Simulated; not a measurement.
# Dielectric response of AlP (110) films, part 2 of 5

Wanted: ε of zincblende AlP (110) by finite fields on slabs, and the band edges against the vacuum where run.

Plane-wave DFT, PBE, built-in PAW (the session's first sound run).

So far, gap on the k-mesh (eV): step 2 (relaxation, 10 atoms, units 5) 0.987.

### Step 3. The relaxed film, single point, 10 atoms, units 5

The film was relaxed beforehand; a single point on the relaxed positions gives its levels and potential.

File input.yaml:

```yaml
crystal:
  lattice:
    - [3.86080303, 0.0, 0.0]
    - [0.0, 5.46, 0.0]
    - [0.0, 0.0, 25.7216060506]
  atoms:
    - { symbol: Al, position: [0.5, 0.5536717979, 0.3651336577] }
    - { symbol: P, position: [0.0, 0.7595396469, 0.340475284] }
    - { symbol: Al, position: [0.0, -0.0253419146, 0.4209135684] }
    - { symbol: P, position: [0.5, 0.2282227919, 0.4241783838] }
    - { symbol: Al, position: [0.5, 0.4804843167, 0.5000000053] }
    - { symbol: P, position: [0.0, 0.7373306034, 0.4999999839] }
    - { symbol: Al, position: [0.0, -0.0253418353, 0.5790864488] }
    - { symbol: P, position: [0.5, 0.228222872, 0.5758215917] }
    - { symbol: Al, position: [0.5, 0.5536719105, 0.6348663588] }
    - { symbol: P, position: [0.0, 0.7595398105, 0.6595247176] }
kpoints:
  mp_grid: { grid: [8, 6, 1] }
hamiltonian:
  xc: pbe
scf:
  occupations: { method: fixed }
  convergence: { dr2_threshold: 1.0e-09 }
efield:
  axis: 3
  dipole_correction: true
  ramp_position: 0.97
  ramp_width: 0.06
output:
  eigenvalues: true
  write_potential: true
  write_density: true
  volumetric_format: npy
```

Run with:

```console
$ dft run input.yaml --threads 4 --pin off --max-ram 12288MiB --backend cpu --events-out ev --progress --plain --runs-dir out
```

Numbers of over 12 decimals in the logs are rounded to 6 here.

The program printed:

```text
[...]
Crystal: 10 atoms, lattice volume = 542.211 Å³
Basis set: ecut = 420 eV, 10639 PW (Γ)
Bands: 30, of which v1, the nominal top of the filled ones, is band 20 counted from 1 (19 counted from 0)
Symmetry: 2 space group operations
k-points: 20 of 48 (time reversal used)
[...]
SCF iter   1: F=—  HF=-6469.830962 eV  |F-HF|=—  |Δ(HF+E_count)|=         —  Δρ=1.50e-3  dr2=7.82e-2  ethr=1.77e-3  p=0.000 e·Å  D=1.52e-7 V/Å  ΔV_dip=-0.00 eV  dr2_dipole=1.47e-8  V_vac-E_F(+/−)=5.44/5.44 eV  ⟨swp⟩=6.4  Hψ=3081  notcnv=0  defer=158
[...]
SCF iter   2: F=—  HF=-6469.825535 eV  |F-HF|=—  |Δ(HF+E_count)|=   5.43e-3  Δρ=9.87e-4  dr2=1.83e-2  ethr=1.95e-4  p=0.000 e·Å  D=2.10e-5 V/Å  ΔV_dip=-0.00 eV  dr2_dipole=4.75e-8  V_vac-E_F(+/−)=5.70/5.70 eV  ⟨swp⟩=4.0  Hψ=1139  notcnv=0  defer=160
density mixer auto → msr1: gapped (density of states about μ 0.16 of a free-electron gas's, 46 screened modes)
SCF iter   3: F=—  HF=-6469.823604 eV  |F-HF|=—  |Δ(HF+E_count)|=   1.93e-3  Δρ=4.67e-4  dr2=1.47e-3  ethr=4.57e-5  p=-0.000 e·Å  D=-3.58e-6 V/Å  ΔV_dip=0.00 eV  dr2_dipole=2.52e-9  V_vac-E_F(+/−)=5.63/5.63 eV  ⟨swp⟩=2.9  Hψ=756  notcnv=0  defer=160
[...]
SCF iter  10: F=-6469.824248 eV  HF=-6469.824248 eV  |F-HF|=1.11e-10  |Δ(HF+E_count)|=   1.93e-9  Δρ=1.19e-7  dr2=2.26e-10  ethr=2.50e-12  p=-0.000 e·Å  D=-2.56e-7 V/Å  ΔV_dip=0.00 eV  dr2_dipole=2.53e-11  V_vac-E_F(+/−)=5.65/5.65 eV  ⟨swp⟩=18.0  Hψ=4427  notcnv=0
SCF 1 converged in 10 iterations: F = -6469.824248 eV  dr2 = 2.26e-10
[...]
SCF converged after 10 iterations
Free energy (F): -6469.824248 eV
[...]
Internal energy: -6469.824248 eV  (E = F + TS)
E sigma→0 (E₀):  -6469.824248 eV
Fermi energy:    -1.615759 eV
Dipole field:    D = 0.000004 V/Å  (p = 0.000012 e·Å, saw-weighted, corrected)
Work function:   Φ+ = 5.6491 eV   Φ− = 5.6492 eV
[...]
--- Band table (eV; the first three rows and the last of 20) ---
  k-point 0: bands = [... 16 lower, -2.0080, -1.8928, -1.8866, -1.6158, 0.1678, 0.8727, 0.8778, 1.5270, ... 6 higher]
  k-point 1: bands = [... 16 lower, -2.1288, -1.9737, -1.8521, -1.7996, 0.3062, 0.9857, 1.1249, 1.5889, ... 6 higher]
  k-point 2: bands = [... 16 lower, -2.2108, -2.1897, -2.1416, -1.8401, 0.6558, 1.1513, 1.3021, 1.5096, ... 6 higher]
  k-point 19: bands = [... 16 lower, -2.9327, -2.6909, -2.0368, -1.8881, 0.3828, 1.0717, 1.7765, 2.1205, ... 6 higher]
```

Run time: 11 s. Hardware: 4 threads of Arm Neoverse V2, shared host; peak memory 0.95 GiB.

Numbers from this step:

```
dipole along the normal : 1.16e-5 e·Å
```

Running mean over 1.93 Å of the planar mean; the ramp of the sawtooth is left out. The electron's electrostatic potential energy less the highest filled level by z:

```csv
z (Å),electron's electrostatic potential energy less the highest filled level (eV)
4,5.65
5,5.65
6,5.62
7,5.18
8,1.44
9,-2.04
10,-3.05
11,-3.24
12,-2.64
13,-2.69
14,-2.70
15,-3.49
16,-2.86
17,-1.39
18,2.89
19,5.43
20,5.64
21,5.65
22,5.65
```

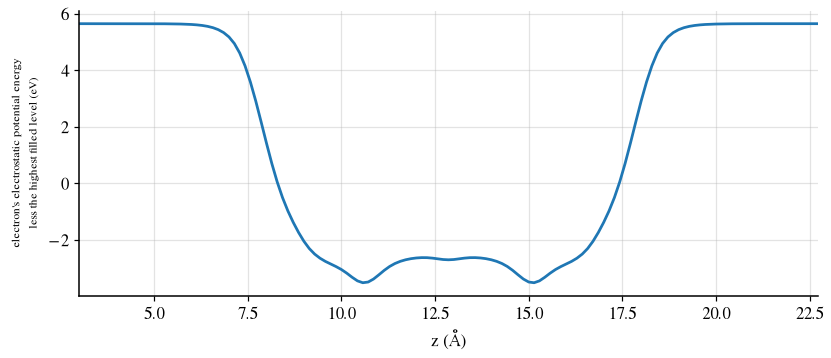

Electron's electrostatic potential energy less the highest filled level against z.

The gap is 0.99 eV, with the valence edge 5.65 eV and the conduction edge 4.66 eV under the upper vacuum level.

### Step 4. Single point, 10 atoms, units 5, field 0.05 V/Å

A sawtooth potential applies the field, turning back in the middle of the vacuum. With the dipole correction the typed value is the field outside the slab. The induced dipole is small, so the SCF threshold is tight.

input.yaml: that of step 3 with these lines changed.

```diff
@@ -22,3 +22,3 @@
   occupations: { method: fixed }
-  convergence: { dr2_threshold: 1.0e-09 }
+  convergence: { dr2_threshold: 1.0e-10 }
 efield:
@@ -28,4 +28,4 @@
   ramp_width: 0.06
+  amplitude: 0.05
 output:
-  eigenvalues: true
   write_potential: true
```

The program printed:

```text
[...]
Crystal: 10 atoms, lattice volume = 542.211 Å³
Basis set: ecut = 420 eV, 10639 PW (Γ)
Bands: 30, of which v1, the nominal top of the filled ones, is band 20 counted from 1 (19 counted from 0)
Symmetry: 2 space group operations
k-points: 20 of 48 (time reversal used)
[...]
SCF iter   1: F=—  HF=-6472.244709 eV  |F-HF|=—  |Δ(HF+E_count)|=         —  Δρ=2.98e-2  dr2=8.19e0  ethr=3.10e-3  p=0.059 e·Å  D=1.97e-2 V/Å  ΔV_dip=-0.51 eV  dr2_dipole=2.39e-4  V_vac-E_F(+/−)=8.10/7.43 eV  ⟨swp⟩=6.8  Hψ=3107  notcnv=0  defer=153
[...]
SCF iter  13: F=-6469.825617 eV  HF=-6469.825617 eV  |F-HF|=5.55e-11  |Δ(HF+E_count)|=  8.68e-10  Δρ=7.37e-8  dr2=4.46e-11  ethr=1.00e-12  p=0.055 e·Å  D=1.83e-2 V/Å  ΔV_dip=-0.47 eV  dr2_dipole=9.79e-14  V_vac-E_F(+/−)=5.99/5.28 eV  ⟨swp⟩=15.9  Hψ=4384  notcnv=0
SCF 1 converged in 13 iterations: F = -6469.825617 eV  dr2 = 4.46e-11
[...]
SCF converged after 13 iterations
[...]
Free energy (F): -6469.825617 eV
[...]
Internal energy: -6469.825617 eV  (E = F + TS)
E sigma→0 (E₀):  -6469.825617 eV
Fermi energy:    -1.615472 eV
Dipole field:    D = 0.018276 V/Å  (p = 0.054762 e·Å, saw-weighted, corrected)
Work function:   not extracted (applied field tilts the vacuum); planar V_es + V_field profile in the machine report
[...]
--- Band table (eV; the first three rows and the last of 20) ---
  k-point 0: bands = [... 16 lower, -2.0088, -1.8930, -1.8857, -1.6155, 0.1674, 0.8687, 0.8812, 1.5263, ... 6 higher]
  k-point 1: bands = [... 16 lower, -2.1291, -1.9740, -1.8517, -1.7991, 0.3059, 0.9854, 1.1244, 1.5886, ... 6 higher]
  k-point 2: bands = [... 16 lower, -2.2138, -2.1857, -2.1420, -1.8396, 0.6553, 1.1513, 1.3005, 1.5107, ... 6 higher]
  k-point 19: bands = [... 16 lower, -2.9332, -2.6908, -2.0377, -1.8870, 0.3822, 1.0721, 1.7763, 2.1187, ... 6 higher]
```

Wall time 12 s (4 threads); peak memory 0.93 GiB; 46 s of CPU time.

This step gave:

- gap on the k-mesh: 0.9868 eV
- dipole along the normal: 0.05476 e·Å

The dipole is 0.0548 e·Å, and the gap on the mesh 0.987 eV.

### Step 5. Atoms held, 10 atoms, units 5, field -0.05 V/Å

input.yaml: that of step 4 with these lines changed.

```diff
@@ -28,3 +28,3 @@
   ramp_width: 0.06
-  amplitude: 0.05
+  amplitude: -0.05
 output:
```

The program printed:

```text
[...]
Crystal: 10 atoms, lattice volume = 542.211 Å³
Basis set: ecut = 420 eV, 10639 PW (Γ)
Bands: 30, of which v1, the nominal top of the filled ones, is band 20 counted from 1 (19 counted from 0)
Symmetry: 2 space group operations
k-points: 20 of 48 (time reversal used)
[...]
k-point 0: bands = [... 16 lower, -2.0088, -1.8930, -1.8857, -1.6155, 0.1674, 0.8687, 0.8812, 1.5263, ... 6 higher]
  k-point 1: bands = [... 16 lower, -2.1291, -1.9740, -1.8517, -1.7991, 0.3059, 0.9854, 1.1244, 1.5886, ... 6 higher]
  k-point 2: bands = [... 16 lower, -2.2138, -2.1857, -2.1420, -1.8396, 0.6553, 1.1513, 1.3005, 1.5107, ... 6 higher]
  k-point 19: bands = [... 16 lower, -2.9332, -2.6908, -2.0377, -1.8870, 0.3822, 1.0721, 1.7763, 2.1187, ... 6 higher]
[key lines of the parts left out:]
SCF converged after 13 iterations
Free energy (F): -6469.825617 eV
Fermi energy:    -1.615472 eV
Dipole field:    D = -0.018275 V/Å  (p = -0.054761 e·Å, saw-weighted, corrected)
```

Wall time 12 s (4 threads); peak memory 0.93 GiB.

The dipole is -0.0548 e·Å, and the gap on the mesh 0.987 eV.

### Step 6. Response with the atoms held, 10 atoms, units 5

This step: plane-wave DFT, PBE, built-in PAW; response to a field along the normal, atoms held.

The two fields give this film's response with the atoms held: the electronic part.

Numbers from this step:

```yaml
equivalent_conductor_thickness_p_eps_0ae: 9.401 Å
distance_between_the_outer_atoms: 8.206 Å
thickness: 9.652 Å
inner_field_over_outer_field: 0.1066
local_eps_in_the_middle: 9.385
```

Local field over the applied field, running mean. From the potentials at -0.05 and 0.05 V/Å; running mean over 1.93 Å, taken twice. Table of local field over applied field by z:

```csv
z (Å),local field over applied field
4,0.999
5,0.992
6,0.942
7,0.760
8,0.442
9,0.178
10,0.0951
11,0.107
12,0.109
13,0.105
14,0.111
15,0.102
16,0.102
17,0.234
18,0.535
19,0.828
20,0.965
21,0.995
```

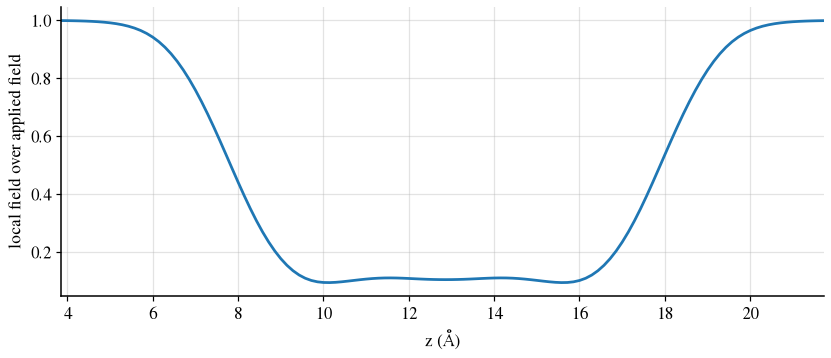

Local field over applied field, plotted against z.

The induced electron density oscillates, so the rows of the table below give means over windows of 1 Å about each position, cut where the curve ends. Its maxima inside the range that stand out by 2 % of the span (Å: e/Å³ per V/Å): 7.9: 0.00310, 9.3: 9.2e-4, 11.4: 7.3e-4, 13.3: 5.6e-4, 15.4: 9.0e-4, 16.9: -7.2e-4. Its minima: 8.9: 7.1e-4, 10.3: -9.0e-4, 12.4: -5.6e-4, 14.3: -7.3e-4, 16.4: -9.2e-4, 17.9: -0.00310.

Electrons, planar mean, per unit field. The induced electron density by z; means over each step:

```csv
z (Å),induced electron density (e/Å³ per V/Å)
4,5.0e-6
5,3.6e-5
6,2.9e-4
7,0.00155
8,0.00254
9,8.5e-4
10,-3.9e-4
11,1.1e-5
12,1.6e-5
13,1.4e-4
14,-3.3e-4
15,4.0e-4
16,-7.2e-5
17,-0.00112
18,-0.00271
19,-0.00103
20,-1.7e-4
21,-1.9e-5
```

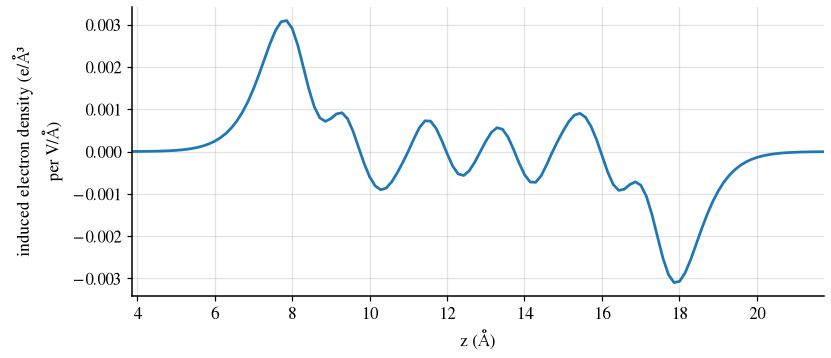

Induced electron density against z.

By hand: between -0.05 and 0.05 V/Å the dipole changes by 0.1095 e·Å, a slope of 1.095 e·Å²/V. A perfect conductor of thickness t has p = ε₀AEt, so t = 180.95 × 1.095 / 21.080 = 9.40 Å (e/ε₀ = 180.95 V·Å, A in Å²).

The induced dipole is that of a conductor 9.40 Å thick.

### Step 7. Field on, atoms free, 10 atoms, field 0.05 V/Å

This step: plane-wave DFT, PBE, built-in PAW.

Now the atoms may follow the field. A weak field makes forces of meV/Å to tens of meV/Å, so the force tolerance is set well below the usual one.

input.yaml: that of step 5 with these lines changed.

```diff
@@ -28,3 +28,6 @@
   ramp_width: 0.06
-  amplitude: -0.05
+  amplitude: 0.05
+relax:
+  f_tol: 0.0006
+  max_steps: 70
 output:
```

The program printed:

```text
[...]
Crystal: 10 atoms, lattice volume = 542.211 Å³
Basis set: ecut = 420 eV, 10639 PW (Γ), exchange–correlation on 54×80×360 points (8 copies of the dense FFT grid, shifted against one another)
Bands: 30, of which v1, the nominal top of the filled ones, is band 20 counted from 1 (19 counted from 0)
Symmetry: 2 space group operations
k-points: 20 of 48 (time reversal used)
[...]
SCF iter   1: F=—  HF=-6472.244623 eV  |F-HF|=—  |Δ(HF+E_count)|=         —  Δρ=2.98e-2  dr2=8.19e0  ethr=3.10e-3  p=0.059 e·Å  D=1.97e-2 V/Å  ΔV_dip=-0.51 eV  dr2_dipole=2.39e-4  V_vac-E_F(+/−)=8.10/7.43 eV  ⟨swp⟩=6.8  Hψ=3107  notcnv=0  defer=153
[...]
SCF iter  13: F=-6469.825602 eV  HF=-6469.825602 eV  |F-HF|=5.46e-11  |Δ(HF+E_count)|=  8.62e-10  Δρ=7.35e-8  dr2=4.44e-11  ethr=1.00e-12  p=0.055 e·Å  D=1.83e-2 V/Å  ΔV_dip=-0.47 eV  dr2_dipole=8.35e-14  V_vac-E_F(+/−)=5.99/5.28 eV  ⟨swp⟩=6.7  Hψ=3620  notcnv=0
SCF 1 converged in 13 iterations: F = -6469.825602 eV  dr2 = 4.44e-11
[...]
relax step   1: F+E_penalty+E_count = -6469.82560171 eV  Δ(F+E_penalty+E_count) = +0.000e0 eV  max|allowed force component| = 1.548e-2 eV/Å  Δτ_max = 0.0000 Å  (13 SCF iters, accepted)
[...]
SCF iter   7: F=-6469.825635 eV  HF=-6469.825635 eV  |F-HF|=3.00e-11  |Δ(HF+E_count)|=  5.25e-10  Δρ=1.14e-7  dr2=8.33e-11  ethr=1.00e-12  p=0.056 e·Å  D=1.87e-2 V/Å  ΔV_dip=-0.48 eV  dr2_dipole=8.26e-12  V_vac-E_F(+/−)=5.98/5.28 eV  ⟨swp⟩=8.1  Hψ=3253  notcnv=0
SCF 2 converged in 7 iterations: F = -6469.825635 eV  dr2 = 8.33e-11
relax step   2: F+E_penalty+E_count = -6469.82563490 eV  Δ(F+E_penalty+E_count) = -3.318e-5 eV  max|allowed force component| = 3.107e-3 eV/Å  Δτ_max = 0.0012 Å  (7 SCF iters, accepted)
SCF iter   1: F=—  HF=-6469.825721 eV  |F-HF|=—  |Δ(HF+E_count)|=         —  Δρ=3.22e-5  dr2=8.86e-6  ethr=3.51e-7  p=0.056 e·Å  D=1.87e-2 V/Å  ΔV_dip=-0.48 eV  dr2_dipole=1.22e-6  V_vac-E_F(+/−)=5.98/5.28 eV  ⟨swp⟩=2.4  Hψ=1356  notcnv=0  defer=159
[...]
SCF iter   7: F=-6469.825638 eV  HF=-6469.825638 eV  |F-HF|=1.91e-11  |Δ(HF+E_count)|=  1.68e-10  Δρ=5.16e-8  dr2=1.91e-11  ethr=1.00e-12  p=0.056 e·Å  D=1.88e-2 V/Å  ΔV_dip=-0.48 eV  dr2_dipole=3.63e-14  V_vac-E_F(+/−)=5.98/5.29 eV  ⟨swp⟩=7.5  Hψ=3017  notcnv=0
SCF 3 converged in 7 iterations: F = -6469.825638 eV  dr2 = 1.91e-11
relax step   3: F+E_penalty+E_count = -6469.82563808 eV  Δ(F+E_penalty+E_count) = -3.185e-6 eV  max|allowed force component| = 4.123e-4 eV/Å  Δτ_max = 0.0010 Å  (7 SCF iters, accepted)
NSCF: frozen V_eff on 20 k-points
[...]
SCF converged after 7 iterations
[...]
Free energy (F): -6469.825638 eV
[...]
Internal energy: -6469.825638 eV  (E = F + TS)
E sigma→0 (E₀):  -6469.825638 eV
Fermi energy:    -1.615593 eV
Dipole field:    D = 0.018764 V/Å  (p = 0.056225 e·Å, saw-weighted, corrected)
Work function:   not extracted (applied field tilts the vacuum); planar V_es + V_field profile in the machine report
[...]
--- Forces (eV/Å), atoms counted from 1 ---
  atom   1  Al     0.00000000     0.00012957    -0.00012081
  atom   2  P      0.00000000    -0.00006595     0.00030050
  atom   3  Al     0.00000000     0.00003697    -0.00039000
  atom   4  P      0.00000000     0.00024083     0.00016625
  atom   5  Al     0.00000000    -0.00000077     0.00025238
  atom   6  P      0.00000000    -0.00000131    -0.00016346
  atom   7  Al     0.00000000    -0.00003663    -0.00041227
  atom   8  P      0.00000000    -0.00023315     0.00016843
  atom   9  Al     0.00000000    -0.00012308    -0.00010081
  atom  10  P      0.00000000     0.00005299     0.00029963
  max |Σ_I F_I| component: 5.31e-7 eV/Å
--- Band table (eV; the first three rows and the last of 20) ---
  k-point 0: bands = [... 16 lower, -2.0087, -1.8930, -1.8860, -1.6156, 0.1674, 0.8694, 0.8806, 1.5263, ... 6 higher]
  k-point 1: bands = [... 16 lower, -2.1292, -1.9739, -1.8519, -1.7993, 0.3059, 0.9855, 1.1246, 1.5885, ... 6 higher]
  k-point 2: bands = [... 16 lower, -2.2128, -2.1872, -2.1419, -1.8398, 0.6554, 1.1512, 1.3011, 1.5101, ... 6 higher]
  k-point 19: bands = [... 16 lower, -2.9330, -2.6909, -2.0376, -1.8874, 0.3825, 1.0718, 1.7763, 2.1190, ... 6 higher]
--- Relaxed structure (3 steps of the walk, 3 accepted, 0 SCFs on fresh bases) ---
  F+E_penalty+E_count = -6469.82563808 eV   max|allowed force component| = 4.123e-4 eV/Å
  atoms:
    - { symbol: Al, position: [0.5, 0.553700, 0.365182] }
    - { symbol: P, position: [0.0, 0.759457, 0.340443] }
    - { symbol: Al, position: [0.0, -0.025319, 0.420916] }
    - { symbol: P, position: [0.5, 0.228201, 0.424171] }
    - { symbol: Al, position: [0.5, 0.480472, 0.500025] }
    - { symbol: P, position: [0.0, 0.737322, 0.499954] }
    - { symbol: Al, position: [0.0, -0.025367, 0.579088] }
    - { symbol: P, position: [0.5, 0.228245, 0.575814] }
    - { symbol: Al, position: [0.5, 0.553653, 0.634915] }
    - { symbol: P, position: [0.0, 0.759636, 0.659493] }
```

It took 21 s on 4 threads; peak memory 0.86 GiB; 83 s of CPU time.

Hardly anything moved in the relaxation; the energy changed by under 0.2 meV an atom.

Numbers from this step:

- gap on the k-mesh: 0.9870 eV
- dipole along the normal: 0.05623 e·Å

The relaxation took 3 steps and lowered the energy by 3.6e-5 eV; the largest force on the free atoms ends at 4.1e-4 eV/Å.

The dipole is 0.0562 e·Å, and the gap on the mesh 0.987 eV.

### Step 8. Relaxing in the field, 10 atoms, field -0.05 V/Å

The opposite sign, again from the field-free geometry; the difference of the two cancels what relaxes without a field.

input.yaml: that of step 7 with these lines changed.

```diff
@@ -28,3 +28,3 @@
   ramp_width: 0.06
-  amplitude: 0.05
+  amplitude: -0.05
 relax:
```

The program printed:

```text
[...]
Crystal: 10 atoms, lattice volume = 542.211 Å³
Basis set: ecut = 420 eV, 10639 PW (Γ), exchange–correlation on 54×80×360 points (8 copies of the dense FFT grid, shifted against one another)
Bands: 30, of which v1, the nominal top of the filled ones, is band 20 counted from 1 (19 counted from 0)
Symmetry: 2 space group operations
k-points: 20 of 48 (time reversal used)
[...]
- { symbol: Al, position: [0.0, -0.025367, 0.420912] }
    - { symbol: P, position: [0.5, 0.228245, 0.424186] }
    - { symbol: Al, position: [0.5, 0.480472, 0.499975] }
    - { symbol: P, position: [0.0, 0.737322, 0.500046] }
    - { symbol: Al, position: [0.0, -0.025319, 0.579084] }
    - { symbol: P, position: [0.5, 0.228201, 0.575829] }
    - { symbol: Al, position: [0.5, 0.553700, 0.634818] }
    - { symbol: P, position: [0.0, 0.759457, 0.659557] }
[key lines of the parts left out:]
SCF converged after 7 iterations
Free energy (F): -6469.825638 eV
Fermi energy:    -1.615593 eV
Dipole field:    D = -0.018764 V/Å  (p = -0.056225 e·Å, saw-weighted, corrected)
```

Elapsed: 21 s, on 4 threads; peak memory 0.86 GiB.

No atom moved by 0.005 Å in the relaxation.

The relaxation took 3 steps and lowered the energy by 3.6e-5 eV; the largest force on the free atoms ends at 4.1e-4 eV/Å.

The dipole is -0.0562 e·Å, and the gap on the mesh 0.987 eV.

### Step 9. Response with the atoms relaxed, 10 atoms, units 5

This step: plane-wave DFT, PBE, built-in PAW; response to a field along the normal, atoms relaxed.

The two relaxed runs give the static response.

This step gave:

```yaml
equivalent_conductor_thickness_p_eps_0ae: 9.653 Å
inner_field_over_outer_field: 0.1143
local_eps_in_the_middle: 8.748
```

Local field over the applied field, running mean. From the potentials at -0.05 and 0.05 V/Å; running mean over 1.93 Å, taken twice. Table of local field over applied field by z:

```csv
z (Å),local field over applied field
4,0.999
6,0.937
8,0.457
10,0.0244
12,0.106
14,0.109
16,0.0296
18,0.548
20,0.963
```

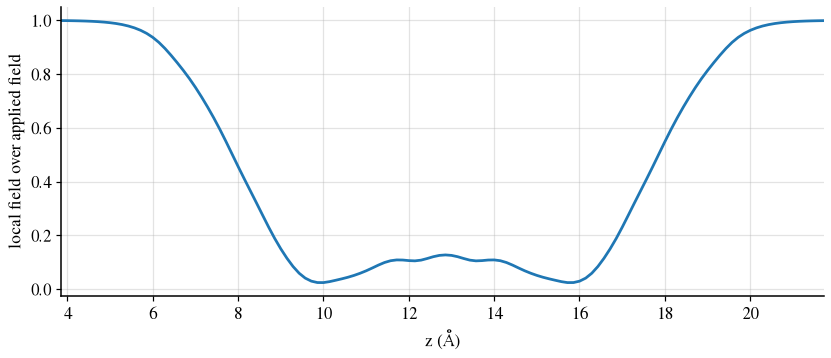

Local field over applied field against z.

The induced dipole is that of a conductor 9.65 Å thick.

[end of part 2 of 5]

[Logs are printed without paths, hosts, clocks, repeated set-up lines and the standing remarks that a program may print on its own settings, such as how far it seeks lower states.]

[Hosts, paths, dates, database ids (printed as entryN), source tags and the programs' standing remarks are cut or masked in the printed files.]

[Maps of the electrostatic potential energy from the program leave out the sawtooth potential of an applied field or a dipole correction, so their vacuum need not be flat; planar profiles and work functions include it.]
